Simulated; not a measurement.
# Short-range order in amorphous 88HfO₂–12La₂O₃ (mol %)

Amorphous 88HfO₂–12La₂O₃ (mol %) at 8.49 g/cm³. 81 atoms were melted at 5000 K with the pair potential of Pedone and co-workers (2006) and cooled to 300 K at 50 K/ps; then Hf took the place of Zr and La took the place of Nd. After that cell and atoms were relaxed with PBE, which took the density from 7.83 to 8.49 g/cm³. g(r) compares the number of pairs at each distance with that of a uniform spread of atoms; distances are smeared by 0.05 Å. Other pairs aren't drawn.

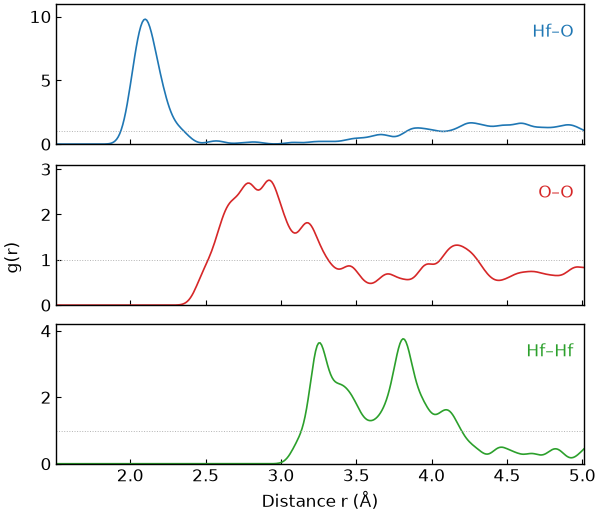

The Hf–O bonds average 2.16 Å, with a spread of 0.14 Å. Any cutoff between 2.85 and 3.07 Å counts the same neighbours: 6.45 for each Hf atom on average. Beyond 5.0 Å, half the width of the box, the cell's own copies would show.

Unless a measurement is named, the values are calculated.

Cost of the run (cell relaxation, PBE, La6Hf22O53, 81 atoms, k-mesh 1×1×1, cutoff 420 eV): 4.6 min of wall time on 4 threads of Arm Neoverse V2, shared host.
